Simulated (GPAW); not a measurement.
## Work function of 2H-TiBr2 monolayer at several levels

Wanted: work functions and dipole of 2H-TiBr2 monolayer, with the cost of each level. Where a layer proves gapped, the work function hangs on where the smearing puts the Fermi level, and the band edges take its place.

Main program and level: GPAW 26.7.0; GPAW, PAW setups; layer in a repeated cell with vacuum, relaxation of atoms and in-plane cell, in the first sound run; inputs show where later runs differ.

**1. The structure**

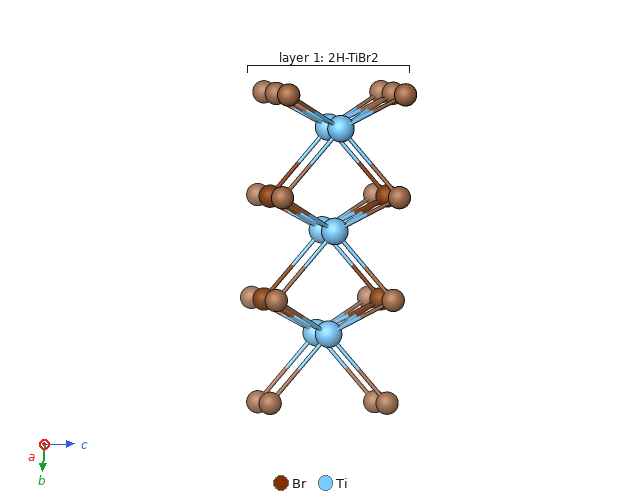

The cell as given, from the side, with the c axis across the page (bromine brown, titanium blue). 1×2×1 cells are drawn. Some periodic images of atoms are drawn too.

The cell holds 3 atoms: 2 Br and 1 Ti. Its edges and angles: a = 3.614 Å, b = 3.614 Å, c = 21.552 Å, α = 90.0°, β = 90.0°, γ = 120.0°. Vacuum lies along c.

**2. Relaxation**

The atoms are relaxed first, since the surface dipole, and with it the work function, follows the positions of the outer layers.

File run.py:

```python
import json
import numpy as np
from ase import Atoms
from ase.filters import FrechetCellFilter
from ase.optimize import BFGS
from gpaw import GPAW, PW

slab = Atoms(
    ['Br', 'Ti', 'Br'],
    positions=[
        [-0.00000, 2.08664, 9.00000],
        [0.00000, 0.00000, 10.77582],
        [-0.00000, 2.08664, 12.55165]],
    cell=[[3.61416, 0.0, 0.0], [-1.80708, 3.12995, 0.0], [0.0, 0.0, 21.5516]],
    pbc=[True, True, True])

slab.calc = GPAW(mode=PW(600), xc='PBE', kpts={'size': (9, 9, 1), 'gamma': True},
                 occupations={'name': 'fermi-dirac', 'width': 0.05}, nbands='160%',
                 convergence={'density': 1e-05}, maxiter=200,
                 symmetry={'tolerance': 1e-3}, txt='slab.txt')
result = {}
# The in-plane cell is free; stress needs a cell that repeats along all three vectors
path = []
opt = BFGS(FrechetCellFilter(slab, mask=[1, 1, 0, 0, 0, 1]), maxstep=0.2)
opt.attach(lambda: path.append((slab.get_potential_energy(), slab.positions.tolist(), slab.get_forces().tolist())))
result['relaxed'] = bool(opt.run(fmax=0.02, steps=45))
result['path'] = path
result['cell'] = slab.cell.tolist()
print('in-plane lattice', slab.cell.cellpar().round(4)[[0, 1, 5]])
energy = slab.get_potential_energy()
fermi = slab.calc.get_fermi_level()
v = slab.calc.get_electrostatic_potential().mean((0, 1)) - fermi
n = slab.calc.get_pseudo_density().mean((0, 1))
L = slab.cell[2, 2]
z = np.arange(len(v)) * L / len(v)
low, high = slab.positions[:, 2].min(), slab.positions[:, 2].max()
below, above = np.interp([low - 6.8, high + 6.8], z, v)
slopes = [np.interp(x, z, np.gradient(v, z)) for x in (low - 6.8, high + 6.8)]
eps = np.array([[slab.calc.get_eigenvalues(k, s) for k in range(len(slab.calc.get_ibz_k_points()))]
                for s in range(slab.calc.get_number_of_spins())]) - fermi
top, bottom = eps[eps < 0].max(), eps[eps > 0].min()
dipole = slab.get_dipole_moment()[2]
print(f'energy {energy:.4f} eV, Fermi level {fermi:.4f} eV, dipole {dipole:.5f} e A')
print(f'potential 6.8 A off the faces, from the Fermi level: lower {below:.4f} eV, upper {above:.4f} eV')
print(f'slope of the potential there: lower {slopes[0]:.5f}, upper {slopes[1]:.5f} eV/A')
print(f'nearest levels on the mesh: {top:.4f} and {bottom:.4f} eV')
print('magnetic moment', round(slab.get_magnetic_moment(), 3))
result.update(energy=energy, fermi=fermi, dipole=dipole, below=below, above=above, slopes=slopes, edges=[top, bottom],
              z=z.tolist(), v=v.tolist(), n=n.tolist(), positions=slab.positions.tolist(),
              forces=slab.get_forces(apply_constraint=False).tolist(), moments=slab.get_magnetic_moments().tolist())
json.dump(result, open('result.json', 'w'))
```

The run is started by

```sh
> OMP_NUM_THREADS=1 OPENBLAS_NUM_THREADS=1 python run.py
```

The log of the run:

```text
Step          Energy          fmax
BFGS:    0      -13.090997        0.938526
BFGS:    1      -13.134030        0.847660
BFGS:    2      -13.266492        0.357083
BFGS:    3      -13.278837        0.117541
BFGS:    4      -13.279146        0.076332
BFGS:    5      -13.279418        0.085657
BFGS:    6      -13.279724        0.073229
BFGS:    7      -13.279973        0.034496
BFGS:    8      -13.280102        0.007267
in-plane lattice [  3.4665   3.4665 120.    ]
energy -13.2801 eV, Fermi level -0.4094 eV, dipole 0.00050 e A
potential 6.8 A off the faces, from the Fermi level: lower 3.5453 eV, upper 3.5434 eV
slope of the potential there: lower 0.00043, upper 0.00041 eV/A
nearest levels on the mesh: -0.3553 and 0.4382 eV
magnetic moment 0.0
```

It took 3.3 min on 1 thread of Intel Xeon Platinum 8375C at 2.90GHz (Ice Lake), shared host; peak memory 0.33 GiB.

This run has no spin polarisation, although Ti can carry a moment.

Numbers from this step:

- dipole along the normal: 5.01e-4 e·Å
- levels nearest the Fermi level on the mesh: -0.3553, 0.4382 eV from the Fermi level

Table of electrostatic potential energy of an electron (without an applied field's), less the Fermi level, planar mean by z:

| z (Å) | electrostatic potential energy of an electron (without an applied field's), less the Fermi level, planar mean (eV) |
| --- | --- |
| 0 | 3.54 |
| 1 | 3.54 |
| 2 | 3.55 |
| 3 | 3.55 |
| 4 | 3.55 |
| 5 | 3.55 |
| 6 | 3.54 |
| 7 | 3.48 |
| 8 | 1.85 |
| 9 | -16.4 |
| 10 | -4.56 |
| 11 | -12.5 |
| 12 | -8.59 |
| 13 | -5.56 |
| 14 | 3.14 |
| 15 | 3.52 |
| 16 | 3.54 |
| 17 | 3.54 |
| 18 | 3.54 |
| 19 | 3.54 |
| 20 | 3.54 |
| 21 | 3.54 |

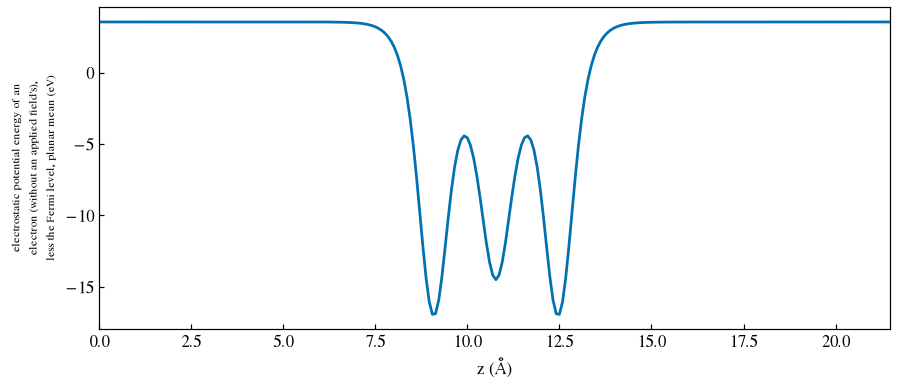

Electrostatic potential energy of an electron (without an applied field's), less the Fermi level, planar mean, plotted against z.

The pseudo valence density, planar mean oscillates, so the rows of the table below give means over windows of 2 Å about each position, cut where the curve ends. Its maxima inside the range that stand out by 2 % of the span (Å: e/Å³): 9.5: 0.427, 10.9: 1.17, 12.1: 0.427. Its minima: 10.0: 0.325, 11.6: 0.325.

Pseudo valence density, planar mean against z; means over each step:

| z (Å) | pseudo valence density, planar mean (e/Å³) |
| --- | --- |
| 4 | 1.8e-6 |
| 6 | 6.4e-4 |
| 8 | 0.156 |
| 10 | 0.589 |
| 12 | 0.429 |
| 14 | 0.0739 |
| 16 | 1.5e-4 |
| 18 | 0 |

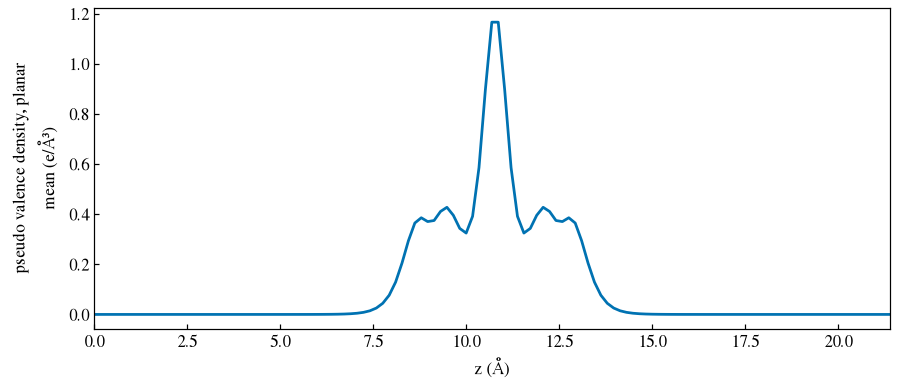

Pseudo valence density, planar mean, plotted against z.

The relaxation lowered the energy of the cell by 0.189 eV (energies extrapolated to zero smearing; the optimiser's log prints free energies). The largest force left on a free atom is 0.0056 eV/Å.

**3. The slab's potential**

The work function is the vacuum plateau of the electrostatic potential less the Fermi level; a dipole layer lets the two faces have plateaus of their own.

This step: GPAW, PAW setups; slab in vacuum (GPAW 26.7.0).

The cell differs from the one that the last finished run ended in (c 21.552 → 21.391 Å).

Edit run.py of step 2 so:

```diff
@@ -3,4 +3,2 @@
 from ase import Atoms
-from ase.filters import FrechetCellFilter
-from ase.optimize import BFGS
 from gpaw import GPAW, PW
@@ -10,21 +8,14 @@
     positions=[
-        [-0.00000, 2.08664, 9.00000],
-        [0.00000, 0.00000, 10.77582],
-        [-0.00000, 2.08664, 12.55165]],
-    cell=[[3.61416, 0.0, 0.0], [-1.80708, 3.12995, 0.0], [0.0, 0.0, 21.5516]],
-    pbc=[True, True, True])
+        [0.00000, 2.00138, 9.00000],
+        [0.00000, 0.00000, 10.69541],
+        [0.00000, 2.00138, 12.39083]],
+    cell=[[3.46648, -0.0, 0.0], [-1.73324, 3.00206, 0.0], [0.0, 0.0, 21.3908]],
+    pbc=[True, True, False])
 
-slab.calc = GPAW(mode=PW(600), xc='PBE', kpts={'size': (9, 9, 1), 'gamma': True},
+slab.calc = GPAW(mode=PW(400), xc='PBE', kpts={'size': (9, 9, 1), 'gamma': True},
                  occupations={'name': 'fermi-dirac', 'width': 0.05}, nbands='160%',
                  convergence={'density': 1e-05}, maxiter=200,
+                 poissonsolver={'dipolelayer': 'xy'},
                  symmetry={'tolerance': 1e-3}, txt='slab.txt')
 result = {}
-# The in-plane cell is free; stress needs a cell that repeats along all three vectors
-path = []
-opt = BFGS(FrechetCellFilter(slab, mask=[1, 1, 0, 0, 0, 1]), maxstep=0.2)
-opt.attach(lambda: path.append((slab.get_potential_energy(), slab.positions.tolist(), slab.get_forces().tolist())))
-result['relaxed'] = bool(opt.run(fmax=0.02, steps=45))
-result['path'] = path
-result['cell'] = slab.cell.tolist()
-print('in-plane lattice', slab.cell.cellpar().round(4)[[0, 1, 5]])
 energy = slab.get_potential_energy()
```

The log of the run:

```text
energy -13.2161 eV, Fermi level -0.3833 eV, dipole 0.00027 e A
potential 6.8 A off the faces, from the Fermi level: lower 3.5450 eV, upper 3.5398 eV
slope of the potential there: lower 0.00001, upper -0.00001 eV/A
nearest levels on the mesh: -0.3548 and 0.4374 eV
magnetic moment 0.0
```

Wall time 13 s (1 thread); peak memory 0.19 GiB.

This step gave:

* dipole along the normal: 2.70e-4 e·Å
* levels nearest the Fermi level on the mesh: -0.3548, 0.4374 eV from the Fermi level
* upper work function: 3.540 eV
* lower work function: 3.545 eV
* upper ionisation energy: 3.895 eV

Electrostatic potential energy of an electron (without an applied field's), less the Fermi level, planar mean against z:

| z (Å) | electrostatic potential energy of an electron (without an applied field's), less the Fermi level, planar mean (eV) |
| --- | --- |
| 0 | 3.54 |
| 2 | 3.55 |
| 4 | 3.55 |
| 6 | 3.54 |
| 8 | 1.35 |
| 10 | -5.12 |
| 12 | -10.4 |
| 14 | 3.23 |
| 16 | 3.54 |
| 18 | 3.54 |
| 20 | 3.54 |

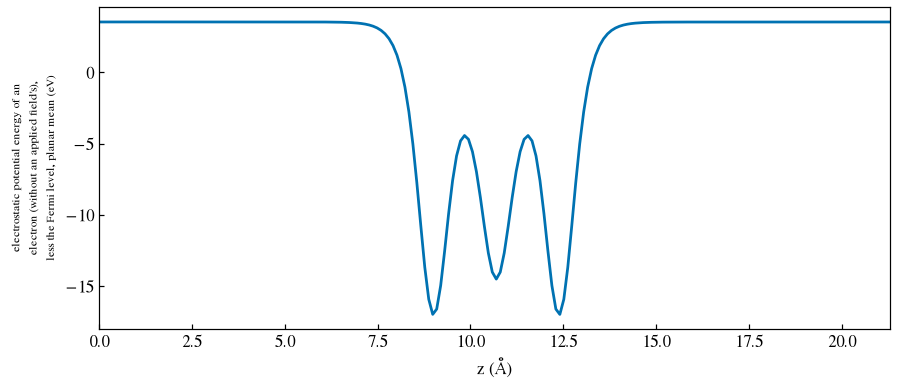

Electrostatic potential energy of an electron (without an applied field's), less the Fermi level, planar mean, plotted against z.

The pseudo valence density, planar mean oscillates, so the rows of the table below give means over windows of 2 Å about each position, cut where the curve ends. Its maxima inside the range that stand out by 2 % of the span (Å: e/Å³): 9.4: 0.427, 10.7: 1.21, 12.0: 0.427. Its minima: 9.8: 0.326, 11.6: 0.326.

The pseudo valence density, planar mean by z; means over each step:

| z (Å) | pseudo valence density, planar mean (e/Å³) |
| --- | --- |
| 4 | 2.3e-6 |
| 6 | 8.4e-4 |
| 8 | 0.171 |
| 10 | 0.605 |
| 12 | 0.410 |
| 14 | 0.0615 |
| 16 | 1.2e-4 |
| 18 | 0 |

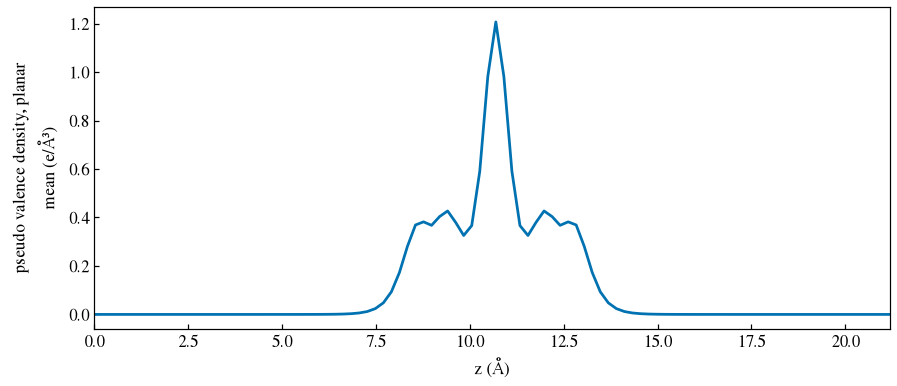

Pseudo valence density, planar mean, plotted against z.

The layer is gapped, so the Fermi level lies somewhere inside the gap, set by smearing and numerics, and these work functions are no property of the material; the band edges below the vacuum level are. The potential is flat to 1.2e-5 eV/Å where it is read, so the vacuum is wide enough.

**4. Self-consistent run: xc = "revPBE"**

The same geometry under revPBE, to see how far the functional moves the levels against the vacuum.

Edit run.py of step 3 so:

```diff
@@ -14,3 +14,3 @@
 
-slab.calc = GPAW(mode=PW(400), xc='PBE', kpts={'size': (9, 9, 1), 'gamma': True},
+slab.calc = GPAW(mode=PW(400), xc='revPBE', kpts={'size': (9, 9, 1), 'gamma': True},
                  occupations={'name': 'fermi-dirac', 'width': 0.05}, nbands='160%',
```

The log of the run:

```text
energy -12.3463 eV, Fermi level -0.2851 eV, dipole 0.00027 e A
potential 6.8 A off the faces, from the Fermi level: lower 3.4409 eV, upper 3.4356 eV
slope of the potential there: lower 0.00001, upper -0.00001 eV/A
nearest levels on the mesh: -0.3569 and 0.4403 eV
magnetic moment 0.0
```

The job ended after 14 s (1 thread; peak memory 0.19 GiB).

This step gave:

```yaml
levels_nearest_the_fermi_level_on_the_mesh: -0.3569, 0.4403 eV from the Fermi level
upper_work_function: 3.436 eV
lower_work_function: 3.441 eV
upper_ionisation_energy: 3.793 eV
```

The electrostatic potential energy of an electron (without an applied field's), less the Fermi level, planar mean by z:

| z (Å) | electrostatic potential energy of an electron (without an applied field's), less the Fermi level, planar mean (eV) |
| --- | --- |
| 0 | 3.44 |
| 2 | 3.44 |
| 4 | 3.44 |
| 6 | 3.44 |
| 8 | 1.26 |
| 10 | -5.21 |
| 12 | -10.5 |
| 14 | 3.13 |
| 16 | 3.43 |
| 18 | 3.44 |
| 20 | 3.44 |

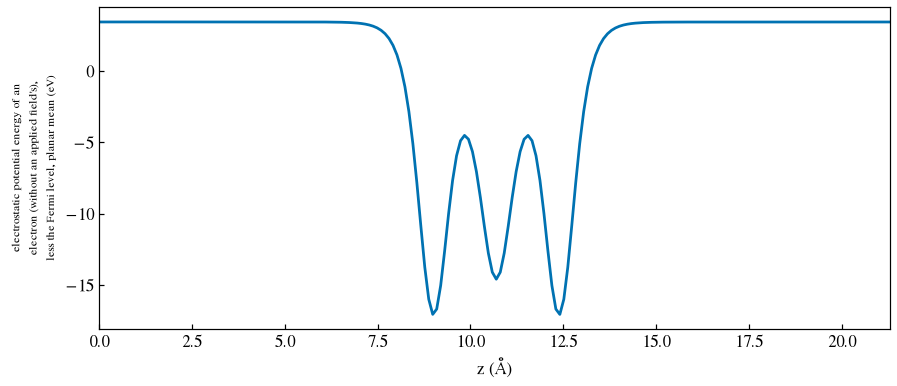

Electrostatic potential energy of an electron (without an applied field's), less the Fermi level, planar mean against z.

The pseudo valence density, planar mean oscillates, so the rows of the table below give means over windows of 2 Å about each position, cut where the curve ends. Its maxima inside the range that stand out by 2 % of the span (Å: e/Å³): 9.4: 0.427, 10.7: 1.21, 12.0: 0.427. Its minima: 9.8: 0.326, 11.6: 0.326.

Table of pseudo valence density, planar mean by z; means over each step:

| z (Å) | pseudo valence density, planar mean (e/Å³) |
| --- | --- |
| 4 | 2.6e-6 |
| 6 | 8.3e-4 |
| 8 | 0.171 |
| 10 | 0.605 |
| 12 | 0.410 |
| 14 | 0.0614 |
| 16 | 1.3e-4 |
| 18 | 0 |

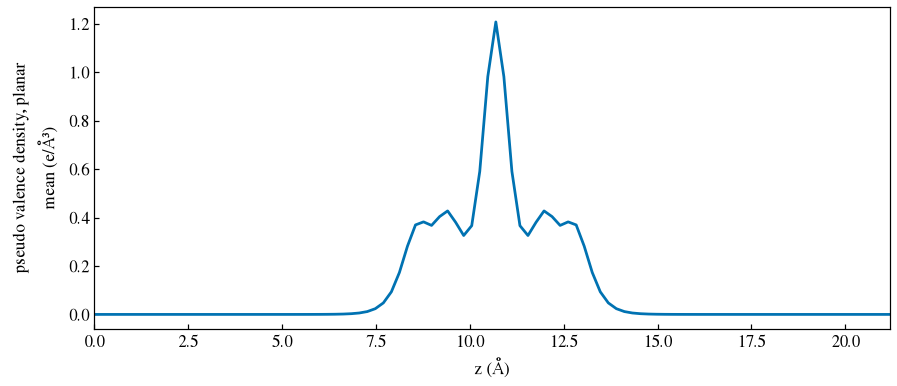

Pseudo valence density, planar mean, plotted against z.

Force by atom:

| atom | x (eV/Å) | y (eV/Å) | z (eV/Å) | size |
| --- | --- | --- | --- | --- |
| Br1 | 0.000 | 0.000 | -0.173 | 0.173 |
| Ti2 | 0.000 | 0.000 | 0.000 | 0.000 |
| Br3 | 0.000 | 0.000 | 0.173 | 0.173 |

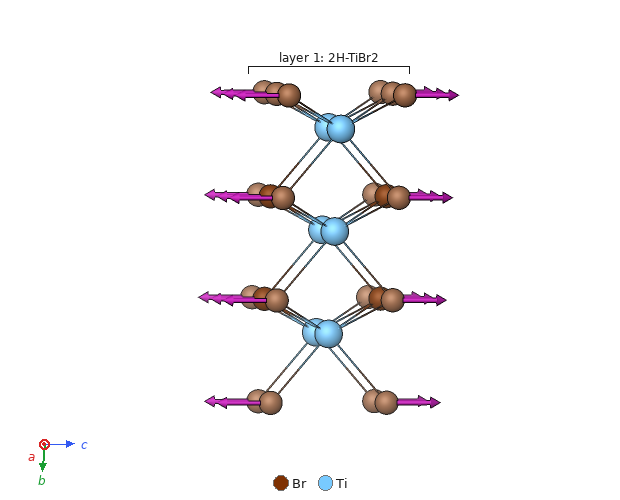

Force as arrows, the longest 0.173 eV/Å. 1×2×1 cells are drawn. Some periodic images of atoms are drawn too.

The highest filled level lies 0.357 eV under the Fermi level, so the ionisation energy from the upper face is 3.436 + 0.357 = 3.793 eV, against 3.895 eV in the base run.

**5. Self-consistent run: xc = "vdW-DF2"**

The same geometry under vdW-DF2, to see how far the functional moves the levels against the vacuum (the van der Waals functionals take revPBE setups).

Edit run.py of step 4 so:

```diff
@@ -14,3 +14,3 @@
 
-slab.calc = GPAW(mode=PW(400), xc='revPBE', kpts={'size': (9, 9, 1), 'gamma': True},
+slab.calc = GPAW(mode=PW(400), xc='vdW-DF2', kpts={'size': (9, 9, 1), 'gamma': True},
                  occupations={'name': 'fermi-dirac', 'width': 0.05}, nbands='160%',
```

The log of the run:

```text
energy -189.8558 eV, Fermi level -0.7679 eV, dipole 0.00027 e A
potential 6.8 A off the faces, from the Fermi level: lower 4.0387 eV, upper 4.0335 eV
slope of the potential there: lower -0.00002, upper 0.00002 eV/A
nearest levels on the mesh: -0.3367 and 0.4209 eV
magnetic moment 0.0
```

It took 24 s on 1 thread; peak memory 0.32 GiB.

This step gave:

| Property | Result |
| --- | --- |
| levels nearest the Fermi level on the mesh | -0.3367, 0.4209 eV from the Fermi level |
| upper work function | 4.033 eV |
| lower work function | 4.039 eV |
| upper ionisation energy | 4.370 eV |

The electrostatic potential energy of an electron (without an applied field's), less the Fermi level, planar mean by z:

| z (Å) | electrostatic potential energy of an electron (without an applied field's), less the Fermi level, planar mean (eV) |
| --- | --- |
| 0 | 4.04 |
| 2 | 4.04 |
| 4 | 4.04 |
| 6 | 4.03 |
| 8 | 1.67 |
| 10 | -5.15 |
| 12 | -10.4 |
| 14 | 3.66 |
| 16 | 4.03 |
| 18 | 4.03 |
| 20 | 4.03 |

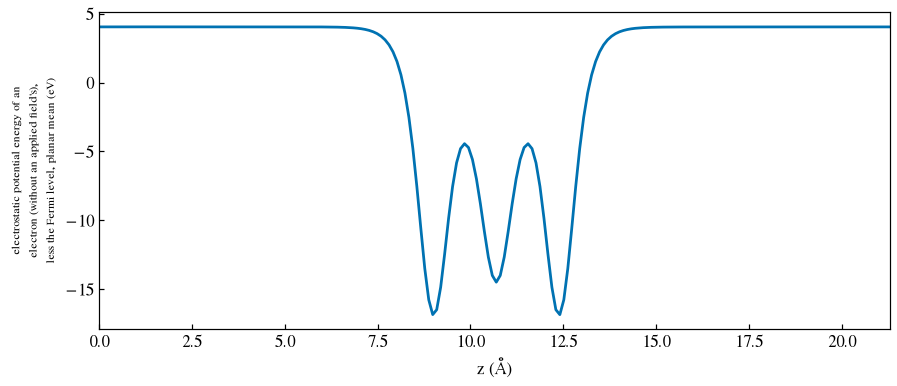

Electrostatic potential energy of an electron (without an applied field's), less the Fermi level, planar mean against z.

The highest filled level lies 0.337 eV under the Fermi level, so the ionisation energy from the upper face is 4.033 + 0.337 = 4.370 eV, against 3.895 eV in the base run.

[end of part 1 of 2]

[Logs are printed without paths, hosts, clocks, repeated set-up lines and the standing remarks that a program may print on its own settings, such as how far it seeks lower states.]

[Hosts, paths, dates, database ids (printed as entryN), source tags and the programs' standing remarks are cut or masked in the printed files.]
